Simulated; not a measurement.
# How the atoms sit in YN

YN (space group P6̄m2, No. 187); a = 3.290 Å and c = 2.995 Å. This is the relaxed structure, by LDA.

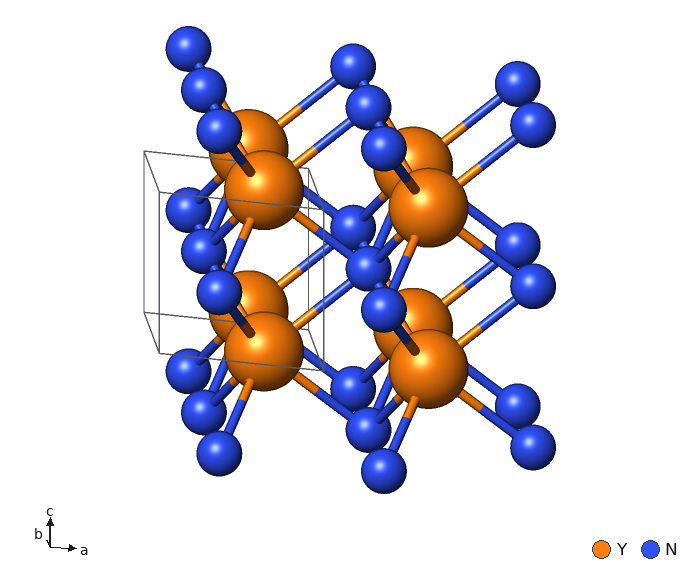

The frame is the conventional cell. Atoms beyond the cell are drawn where they complete the neighbours of those inside.

Each Y has six N neighbours, 2.42 Å away, at the corners of a trigonal prism. The YN₆ trigonal prisms share faces, edges and corners with one another. Each N is bound to six Y. Taken together, the bonds run through the whole crystal in three dimensions.

With 1 formula unit in a cell of 28.1 Å³ the density is 6.09 g/cm³. This arrangement was built for the calculation; it isn't taken from a measured crystal.

Measured cost: 3.8 s on 4 threads of Intel Xeon Platinum 8259CL at 2.50GHz (Skylake/Cascade Lake), shared host (cell relaxation, LDA, YN, 2 atoms, k-mesh 12×12×10, cutoff 420 eV).
